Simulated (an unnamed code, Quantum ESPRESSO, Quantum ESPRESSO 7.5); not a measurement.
**2H-CrTe2, 1 layer: biaxial strain by an ASE script**

Wanted: deformation of the bands of 2H-CrTe2, 1 layer, driven from Python.

Main program and level: Quantum ESPRESSO 7.5; plane-wave DFT, PBE, GBRV ultrasoft pseudopotentials (geometry by the unnamed code with PAW datasets; geometry under PBE).

## Step 1: The structure

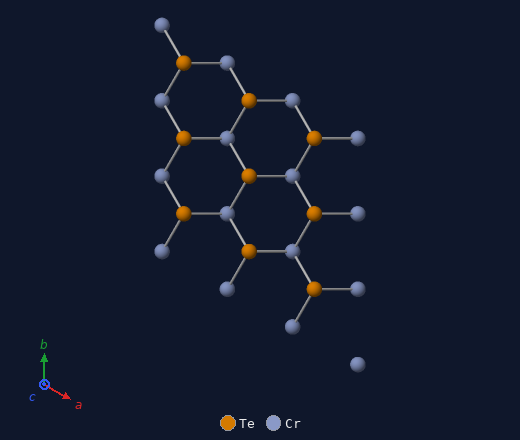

The cell as given, from above (tellurium orange, chromium light blue). 3×3×1 cells are drawn. Bonds to atoms that aren't drawn are left out. Some periodic images of atoms are drawn too.

The cell holds 3 atoms: 2 Te and 1 Cr. Its edges and angles: a = 3.690 Å, b = 3.690 Å, c = 18.155 Å, α = 90.0°, β = 90.0°, γ = 120.0°. It derives from CrTe2. Vacuum lies along c.

This sheet is a model structure: its symmetry is held, and its stability is not tested here.

## Step 2: Geometry from the unnamed code

The geometry comes first, from a plane-wave PAW code, so that the later runs on this slab share one structure.

Input file input.yaml:

```yaml
crystal:
  lattice:
    - [3.69, 0.0, 0.0]
    - [-1.845, 3.19563374, 0.0]
    - [0.0, 0.0, 18.1553769981]
  atoms:
    - { symbol: Te, position: [0.3333333333, 0.6666666667, 0.413100758] }
    - { symbol: Cr, position: [0.0, 0.0, 0.5] }
    - { symbol: Te, position: [0.3333333333, 0.6666666667, 0.586899242] }
kpoints:
  mp_grid: { grid: [12, 12, 1] }
hamiltonian:
  xc: pbe
scf:
  occupations: { method: fermi_dirac, width: 0.05 }
  convergence: { dr2_threshold: 1.0e-08 }
efield:
  axis: 3
  dipole_correction: true
  ramp_position: 0.97
  ramp_width: 0.04
relax:
  f_tol: 0.01
  cell: { fix: [c, alpha, beta] }
output:
  write_potential: true
  write_density: true
  volumetric_format: npy
```

On the command line:

```sh
> dft run input.yaml --threads 4 --pin off --max-ram 8192MiB --backend cpu --events-out ev --progress --plain --runs-dir out
```

Numbers of over 12 decimals in the logs are rounded to 6 here.

Log:

```text
Warning: relax.cell: scf.convergence.dr2_threshold = 1e-8 eV is looser than the 3e-10 eV advised for a relaxation that steers and ends on the stress (1e-10 eV for each atom of the cell: 3). What an SCF threshold leaves in a stress goes as its square root, and in the free energy as the threshold itself, and one threshold admits the most on a small cell: [figures from the program's tests cut] Set scf.convergence.dr2_threshold to 3e-10 eV or tighter. The threshold is an SCF's pass mark: one that does not reach it within its budget of iterations ends unconverged, or closes short of it on a stop that the run arms, and scf.convergence.dr2_threshold's page says what that costs each kind of run
Engine: dft, aarch64-unknown-linux-gnu
Pseudopotentials: kind: paw
Pseudopotential: Te, paw, valence charge 16, recommended cutoff 420 eV (normal), Te.paw
Pseudopotential: Cr, paw, valence charge 14, recommended cutoff 420 eV (normal), Cr.paw
Functional definition: PBE
  parameter kappa = 0.804
  parameter beta = 0.066725
  exchange = pbe_x(kappa = kappa, mu = beta*pi^2/3)
  correlation = pbe_c(beta = beta)
Crystal: 3 atoms, lattice volume = 214.086 Å³
Basis set: ecut = 420 eV, 4213 PW (Γ), exchange–correlation on 50×50×250 points (8 copies of the dense FFT grid, shifted against one another)
Bands: 28, of which v1, the nominal top of the filled ones, is band 23 counted from 1 (22 counted from 0)
Symmetry: 6 space group operations
k-points: 19 of 144 (time reversal used)
Non-local potential: Te, projectors of the file, l = 0: 2, l = 1: 2, l = 2: 2, l = 3: 2
Non-local potential: Cr, projectors of the file, l = 0: 3, l = 1: 2, l = 2: 3, l = 3: 1
PAW form: soft (Blöchl's): semilocal exchange-correlation on the pseudo side does not see the compensation charge
PAW one-centre angular grid: Te, 590 points (default); XC on 64 Gauss nodes
PAW one-centre angular grid: Cr, 590 points (default); XC on 64 Gauss nodes
Initial density: superposition of atomic densities (neutral atoms: chi_scale 0, normalization atom), corrected by the library's trained network
Initial wavefunctions: pseudopotential atomic-orbital guess
Functional: x = pbe(κ = 0.804, μ = 0.219515), c = pbe(β = 0.066725)
SCF iter   1: F=—  HF=-17337.622694 eV  |F-HF|=—  |Δ(HF+E_count)|=         —  Δρ=3.58e-3  dr2=5.15e-2  ethr=1.77e-3  p=0.000 e·Å  D=2.71e-4 V/Å  ΔV_dip=-0.00 eV  dr2_dipole=3.31e-7  V_vac-E_F(+/−)=4.77/4.77 eV  ⟨swp⟩=9.4  Hψ=2689  notcnv=0
efield: sawtooth ramp at fractional position 0.9700 (set: `efield.ramp_position`, or a place that a band, a saddle search or an elastic batch's reference lends), width 0.0400; the density the first Hamiltonian is built on has a dipole p = 0.000 e·Å; the dipole correction subtracts the counter field D = 2.71e-4 V/Å, which shifts the + side's vacuum level by -0.00 eV against the − side's; the planar-averaged density in the ramp window peaks in size at 1.9e-5 e/Å³
preconditioner: auto → LDOS  [metal: Δε(μ)=0.063 eV  Ē_g=6.348 eV  σ=0.050 eV  W_gap=0.31  n_scr=42 (ndim 8)  ℏωp=10.8 eV  f_vac=0.622  D(μ)=0.83/eV (n_scr^D=4)  β→1.0]
SCF iter   2: F=—  HF=-17337.692418 eV  |F-HF|=—  |Δ(HF+E_count)|=   6.97e-2  Δρ=1.60e-2  dr2=1.00e0  ethr=1.12e-4  p=-0.000 e·Å  D=-2.46e-4 V/Å  ΔV_dip=0.00 eV  dr2_dipole=4.29e-6  V_vac-E_F(+/−)=5.30/5.29 eV  ⟨swp⟩=3.3  Hψ=1271  notcnv=0  defer=3
SCF iter   3: F=—  HF=-17337.625012 eV  |F-HF|=—  |Δ(HF+E_count)|=   6.74e-2  Δρ=2.42e-3  dr2=1.42e-2  ethr=1.12e-4  p=0.000 e·Å  D=4.67e-5 V/Å  ΔV_dip=-0.00 eV  dr2_dipole=1.24e-7  V_vac-E_F(+/−)=4.88/4.88 eV  ⟨swp⟩=3.7  Hψ=1198  notcnv=0  defer=3
SCF iter   4: F=—  HF=-17337.623619 eV  |F-HF|=—  |Δ(HF+E_count)|=   1.39e-3  Δρ=5.00e-4  dr2=8.53e-4  ethr=3.08e-5  p=-0.000 e·Å  D=-6.40e-6 V/Å  ΔV_dip=0.00 eV  dr2_dipole=9.57e-9  V_vac-E_F(+/−)=4.86/4.86 eV  ⟨swp⟩=2.0  Hψ=838  notcnv=0  defer=3
SCF iter   5: F=—  HF=-17337.623383 eV  |F-HF|=—  |Δ(HF+E_count)|=   2.36e-4  Δρ=9.53e-5  dr2=2.74e-5  ethr=1.86e-6  p=0.000 e·Å  D=3.48e-6 V/Å  ΔV_dip=-0.00 eV  dr2_dipole=2.69e-9  V_vac-E_F(+/−)=4.87/4.87 eV  ⟨swp⟩=2.5  Hψ=891  notcnv=0  defer=3
SCF iter   6: F=—  HF=-17337.623379 eV  |F-HF|=—  |Δ(HF+E_count)|=   3.86e-6  Δρ=2.22e-5  dr2=2.01e-6  ethr=5.96e-8  p=-0.000 e·Å  D=-1.25e-5 V/Å  ΔV_dip=0.00 eV  dr2_dipole=9.10e-9  V_vac-E_F(+/−)=4.87/4.87 eV  ⟨swp⟩=1.9  Hψ=643  notcnv=0  defer=3
SCF iter   7: F=—  HF=-17337.623352 eV  |F-HF|=—  |Δ(HF+E_count)|=   2.66e-5  Δρ=6.21e-6  dr2=1.21e-7  ethr=4.38e-9  p=0.000 e·Å  D=1.02e-5 V/Å  ΔV_dip=-0.00 eV  dr2_dipole=1.82e-8  V_vac-E_F(+/−)=4.87/4.87 eV  ⟨swp⟩=2.0  Hψ=688  notcnv=0  defer=3
SCF iter   8: F=—  HF=-17337.623353 eV  |F-HF|=—  |Δ(HF+E_count)|=   2.06e-7  Δρ=3.65e-6  dr2=2.60e-7  ethr=2.62e-10  p=-0.000 e·Å  D=-3.25e-5 V/Å  ΔV_dip=0.00 eV  dr2_dipole=8.88e-8  V_vac-E_F(+/−)=4.87/4.87 eV  ⟨swp⟩=2.2  Hψ=665  notcnv=0  defer=3
SCF iter   9: F=-17337.623353 eV  HF=-17337.623353 eV  |F-HF|=1.36e-8  |Δ(HF+E_count)|=   4.76e-9  Δρ=8.25e-7  dr2=1.49e-9  ethr=2.17e-11  p=-0.000 e·Å  D=-1.87e-6 V/Å  ΔV_dip=0.00 eV  dr2_dipole=1.30e-10  V_vac-E_F(+/−)=4.87/4.87 eV  ⟨swp⟩=8.2  Hψ=3440  notcnv=0
SCF 1 converged in 9 iterations: F = -17337.623353 eV  dr2 = 1.49e-9
  greatest PAW one-centre occupation: 1.000 electrons in one spin orbital (limit 2), on the Cr atom at site 1 (counted from 0), in its partial waves of l = 0
relax step   1: F+E_penalty+E_count = -17337.62335257 eV  Δ(F+E_penalty+E_count) = +0.000e0 eV  max|allowed force component| = 9.277e-1 eV/Å  Δτ_max = 0.0000 Å  P = -0.479 GPa  Ω = 214.086 Å³  fix = [c, alpha, beta]  reactions: c +2.190 GPa  (9 SCF iters, accepted)
Crystal: 3 atoms, lattice volume = 201.729 Å³
Basis set: ecut = 420 eV, 3883 PW (Γ), exchange–correlation on 50×50×250 points (8 copies of the dense FFT grid, shifted against one another)
Initial density: handed on by an earlier stage of this run
Initial wavefunctions: those handed on with the density
iter 1 solved again at ethr=9.35e-4 eV; its pass at ethr=3.10e-3 eV (dr2=4.30e-1 eV) is discarded
SCF iter   1: F=—  HF=-17337.785908 eV  |F-HF|=—  |Δ(HF+E_count)|=         —  Δρ=1.30e-2  dr2=4.37e-1  ethr=9.35e-4  p=-0.000 e·Å  D=-1.01e-5 V/Å  ΔV_dip=0.00 eV  dr2_dipole=2.88e-10  V_vac-E_F(+/−)=4.58/4.58 eV  ⟨swp⟩=1.1  Hψ=3163  notcnv=0
[...]
SCF 3 converged in 10 iterations: F = -17337.872532 eV  dr2 = 4.70e-9
relax step   3: F+E_penalty+E_count = -17337.87253203 eV  Δ(F+E_penalty+E_count) = -1.272e-1 eV  max|allowed force component| = 3.015e-1 eV/Å  Δτ_max = 0.0551 Å  P = -0.966 GPa  Ω = 196.370 Å³  energy of the carried Pulay correction = +1.306e-3 eV  fix = [c, alpha, beta]  reactions: c -0.844 GPa  (10 SCF iters, accepted)
[...]
relax step   4: F+E_penalty+E_count = -17337.89458202 eV  Δ(F+E_penalty+E_count) = -2.205e-2 eV  max|allowed force component| = 7.942e-2 eV/Å  Δτ_max = 0.0151 Å  P = +0.180 GPa  Ω = 190.017 Å³  energy of the carried Pulay correction = +1.803e-3 eV  fix = [c, alpha, beta]  reactions: c +0.228 GPa  (10 SCF iters, accepted)
[...]
relax step   5: F+E_penalty+E_count = -17337.89519322 eV  Δ(F+E_penalty+E_count) = -6.112e-4 eV  max|allowed force component| = 5.340e-3 eV/Å  Δτ_max = 0.0052 Å  P = -0.011 GPa  Ω = 190.632 Å³  energy of the carried Pulay correction = +1.754e-3 eV  fix = [c, alpha, beta]  reactions: c -0.015 GPa  (8 SCF iters, accepted)
Basis set: ecut = 420 eV, 3715 PW (Γ), exchange–correlation on 48×48×250 points (8 copies of the dense FFT grid, shifted against one another)
Initial wavefunctions: pseudopotential atomic-orbital guess (no wavefunctions were taken with the density)
iter 1 solved again at ethr=2.01e-6 eV; its pass at ethr=3.10e-3 eV (dr2=9.22e-4 eV) is discarded
SCF iter   1: F=—  HF=-17337.893612 eV  |F-HF|=—  |Δ(HF+E_count)|=         —  Δρ=6.67e-5  dr2=1.15e-6  ethr=2.01e-6  p=0.000 e·Å  D=1.12e-6 V/Å  ΔV_dip=-0.00 eV  dr2_dipole=5.12e-10  V_vac-E_F(+/−)=4.55/4.55 eV  ⟨swp⟩=3.3  Hψ=3972  notcnv=0
efield: sawtooth ramp at fractional position 0.9700 (set: `efield.ramp_position`, or a place that a band, a saddle search or an elastic batch's reference lends), width 0.0400; the density the first Hamiltonian is built on has a dipole p = 0.000 e·Å; the dipole correction subtracts the counter field D = 1.12e-6 V/Å, which shifts the + side's vacuum level by -0.00 eV against the − side's; the planar-averaged density in the ramp window peaks in size at 1.4e-6 e/Å³
eigensolver tolerance schedule: the retry pair's looser diagonalisation over-reported the residual by 797.90 of it (diagonalisation noise at 1.07 of the residual, at the tolerance the schedule requests for it); recorded, not acted on — ethr = c·dr2/N_el stays at c = 1.0e-1
preconditioner: auto → Resta (q_TF=auto, 2.153 Å⁻¹)  ε∞=4.1  [insulator: Δε(μ)=0.529 eV  Ē_g=6.532 eV  σ=0.050 eV  W_gap=0.99  n_scr=30 (ndim 8)  ℏωp=11.4 eV  f_vac=0.604  D(μ)=0.01/eV (n_scr^D=0)  ε∞_Penn≈4.1  vacuum switching on, ρ_ref=3.1e-3 e/Å³]
SCF iter   2: F=—  HF=-17337.893577 eV  |F-HF|=—  |Δ(HF+E_count)|=   3.51e-5  Δρ=5.97e-5  dr2=6.14e-6  ethr=2.51e-9  p=-0.000 e·Å  D=-2.79e-6 V/Å  ΔV_dip=0.00 eV  dr2_dipole=5.56e-10  V_vac-E_F(+/−)=4.55/4.55 eV  ⟨swp⟩=3.0  Hψ=1075  notcnv=0
SCF iter   3: F=—  HF=-17337.893580 eV  |F-HF|=—  |Δ(HF+E_count)|=   2.33e-6  Δρ=9.49e-5  dr2=2.73e-5  ethr=2.51e-9  p=0.000 e·Å  D=7.81e-7 V/Å  ΔV_dip=-0.00 eV  dr2_dipole=2.27e-10  V_vac-E_F(+/−)=4.55/4.55 eV  ⟨swp⟩=2.3  Hψ=979  notcnv=0  recentre
SCF iter   4: F=—  HF=-17337.893578 eV  |F-HF|=—  |Δ(HF+E_count)|=   1.71e-6  Δρ=1.05e-5  dr2=8.40e-8  ethr=2.51e-9  p=0.000 e·Å  D=3.88e-7 V/Å  ΔV_dip=-0.00 eV  dr2_dipole=1.16e-10  V_vac-E_F(+/−)=4.55/4.55 eV  ⟨swp⟩=2.0  Hψ=973  notcnv=0
SCF iter   5: F=-17337.893578 eV  HF=-17337.893578 eV  |F-HF|=4.60e-9  |Δ(HF+E_count)|=   4.08e-8  Δρ=1.84e-6  dr2=6.66e-9  ethr=2.17e-11  p=-0.000 e·Å  D=-4.13e-6 V/Å  ΔV_dip=0.00 eV  dr2_dipole=1.42e-9  V_vac-E_F(+/−)=4.55/4.55 eV  ⟨swp⟩=8.5  Hψ=3759  notcnv=0
SCF 6 converged in 5 iterations: F = -17337.893578 eV  dr2 = 6.66e-9
relax step   6: F+E_penalty+E_count = -17337.89357804 eV  Δ(F+E_penalty+E_count) = +1.615e-3 eV  max|allowed force component| = 4.854e-3 eV/Å  Δτ_max = 0.0000 Å  P = -0.011 GPa  Ω = 190.632 Å³  fix = [c, alpha, beta]  reactions: c -0.014 GPa  stress off target by 1.02e-2 GPa on what of the cell is left free  SCF on the basis re-selected at this cell (its energy is not comparable with the rows above)  (5 SCF iters)
basis re-selected at this cell: Δ(F+E_penalty+E_count) = +1.615e-3 eV, ΔP = +0.000 GPa vs the last step (what re-selecting the basis moved, of the pressure what is left beyond the Pulay correction that the steps carried, after the strain that the cell walked since its last selection, with what the two solves' SCF thresholds leave and, on support functions, any second-order correction that the steps lacked; it is no measure of the basis error at this ecutwfc). The dense FFT grid was sized anew with the basis: this SCF ran on 24×24×125 points, the steps before it on 25×25×125, so part of this shift can come from that change (see relax.cell in the input reference). [rest of the remark cut]
SCF converged after 5 iterations
Free energy (F): -17337.893578 eV
Harris-Foulkes:  -17337.893578 eV  (|F-HF|=4.60e-9)
Internal energy: -17337.893345 eV  (E = F + TS)
E sigma→0 (E₀):  -17337.893462 eV
Entropy (-TS):   -0.000233 eV (-0.078 meV/atom)
Fermi energy:    1.602929 eV
Dipole field:    D = 0.000048 V/Å  (p = 0.000050 e·Å, saw-weighted, corrected)
Work function:   Φ+ = 4.5520 eV   Φ− = 4.5528 eV
Levels:          The Fermi level and band energies are counted from a zero that moves with the ramp; work functions are not
--- Per-component energies (eV) ---
  E_band       = -1145.779213
  E_kinetic    = 706.084616
  E_local      = -31640.332480  (includes V_loc(G=0)·N_el)
  E_nonlocal   = -540.200788
  E_hartree    = 15858.535557
  E_xc         = -388.371562
  E_vxc        = -386.607988  (∫ρ·V_xc dr)
  E_paw        = -10521.235527  (= ΣΔE_a)
  E_vpaw       = -1001.793077  (= ΣTr[D̂ρ^β])
  E_aug_tail   = 0.000012  (compensation charges beyond the density's cutoff)
  E_efield     = 0.000000  (sawtooth field / dipole correction)
  E_vefield    = -0.000398  (∫n·V_field dr)
  E_ewald      = 9187.626826
  E_smearing   = -0.000233  (= −TS)
  E_closure    = 0.000000  (closes the sum)
  Σ components = -17337.893578   (vs F -17337.893578, Δ=0.00e0)
--- Forces (eV/Å), atoms counted from 1 ---
  atom   1  Te     0.00000000     0.00000000     0.00485012
  atom   2  Cr     0.00000000    -0.00000000    -0.00002067
  atom   3  Te     0.00000000     0.00000000    -0.00484096
  max |Σ_I F_I| component: 1.15e-5 eV/Å
--- Stress (GPa, compression-positive) ---
       -0.010200       0.000000      -0.000000
        0.000000      -0.010200       0.000000
       -0.000000       0.000000      -0.013892
  P = ⅓ Tr σ = -0.0114 GPa (-0.114 kbar)
--- Band table (eV; the first three rows and the last of 19) ---
  k-point 0: bands = [... 19 lower, 0.1066, 0.6968, 0.6968, 1.0799, 4.4312, 4.4312, 4.4360, 4.4360, ... 1 higher]
  k-point 1: bands = [... 19 lower, 0.1489, 0.6064, 0.6777, 1.0711, 3.8470, 3.9091, 4.2002, 4.4142, ... 1 higher]
  k-point 2: bands = [... 19 lower, 0.2685, 0.3713, 0.4915, 1.0086, 2.9331, 3.1247, 3.6592, 4.3704, ... 1 higher]
  k-point 18: bands = [... 19 lower, -1.9551, -1.5269, 0.0712, 1.3368, 1.8656, 2.6077, 2.7826, 4.3367, ... 1 higher]
--- Relaxed structure (5 steps of the walk, 5 accepted, 1 SCFs on fresh bases) ---
  F+E_penalty+E_count = -17337.89357804 eV   max|allowed force component| = 4.854e-3 eV/Å   (the final SCF, on the basis selected at the relaxed cell)
  cell:  # Å, volume = 190.6317 Å³
    - [3.482007, -7.697292601500751e-18, 0]
    - [-1.741003, 3.015506, 0]
    - [0, 0, 18.1553769981]
  atoms:
    - { symbol: Te, position: [0.333333, 0.666667, 0.405952] }
    - { symbol: Cr, position: [0, -2.878355989888597e-17, 0.500000] }
    - { symbol: Te, position: [0.333333, 0.666667, 0.594048] }
```

Elapsed: 18 s, on 4 threads of Arm Neoverse V1, shared host; peak memory 0.53 GiB.

Relaxation path:

```csv
step,energy less that of the first step (eV),largest force component (eV/Å),pressure (GPa),volume (Å³)
1,0.0000,0.9277,-0.48,214.09
2,-0.1220,0.9890,-2.37,201.73
3,-0.2492,0.3015,-0.97,196.37
4,-0.2712,0.0794,0.18,190.02
5,-0.2718,0.0053,-0.01,190.63
6*,-0.2702,0.0049,-0.01,190.63
```

Relaxation steps marked * repeat the geometry before them on a plane-wave basis chosen anew for their cell, so energy and pressure can jump there.

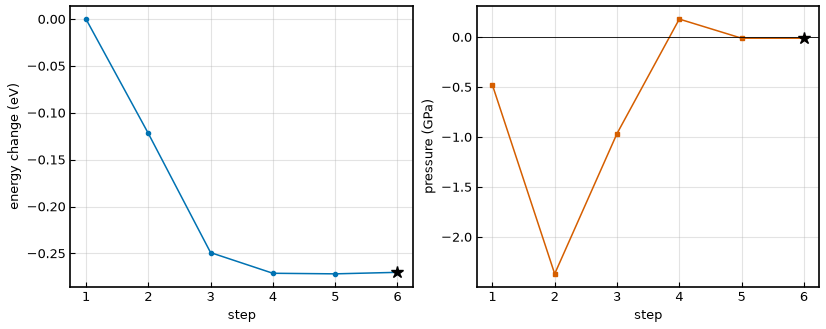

Energy and pressure along the relaxation. Stars mark steps on a basis chosen anew.

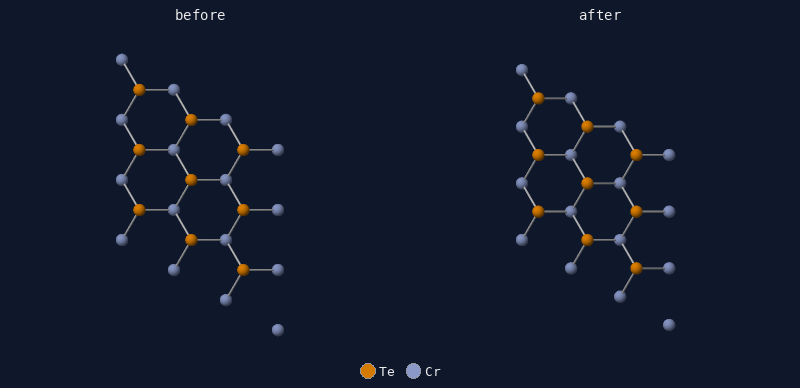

The structure before and after the relaxation, drawn at the same scale. Bonds to atoms that aren't drawn are left out.

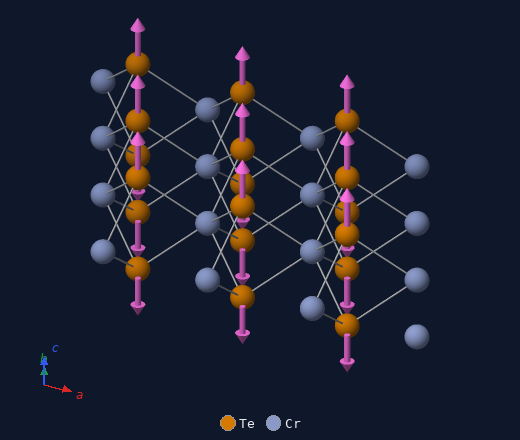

Displacements in the relaxation, exaggerated, measured against the changing cell; the longest in the cell stands for 0.13 Å. Bonds to atoms that aren't drawn are left out. 3×3×1 cells are drawn. Some periodic images of atoms are drawn too.

```csv
cell as run,before,after,change
a (Å),3.690,3.482,-5.6 %
b (Å),3.690,3.482,-5.6 %
```

The atoms that moved most (Å, along periodic axes as changes of fractional coordinates times the final cell, across vacuum about the mean position):

```csv
atom,dx,dy,dz,length
Te3,0.000,0.000,0.130,0.130
Te1,0.000,0.000,-0.130,0.130
```

The relaxed structure:

```xyz
3
Lattice="3.4820 0.0000 0.0000 -1.7410 3.0155 0.0000 0.0000 0.0000 18.1554" Properties=species:S:1:pos:R:3
Te    0.0000    2.0103    7.3702
Cr    0.0000    0.0000    9.0777
Te    0.0000    2.0103   10.7852
```

Numbers from this step:

```
free energy                                                      : -17337.8936 eV
energy at zero smearing                                          : -17337.8935 eV
Fermi energy                                                     : 1.603 eV
gap by band count                                                : 0.5289 eV
symmetry operations                                              : 6
dipole along the normal                                          : 5.03e-5 e·Å
vacuum level at the upper face over a Fermi level inside the gap : 4.552 eV
vacuum level at the lower face over a Fermi level inside the gap : 4.553 eV
```

(Continued in part 2 of 2.)

[Logs are printed without paths, hosts, clocks, repeated set-up lines and the standing remarks that a program may print on its own settings, such as how far it seeks lower states.]

[Hosts, paths, dates, database ids (printed as entryN), source tags and the programs' standing remarks are cut or masked in the printed files.]

[Maps of the electrostatic potential energy from the unnamed code leave out the sawtooth potential of an applied field or a dipole correction, so their vacuum need not be flat; planar profiles and work functions include it.]
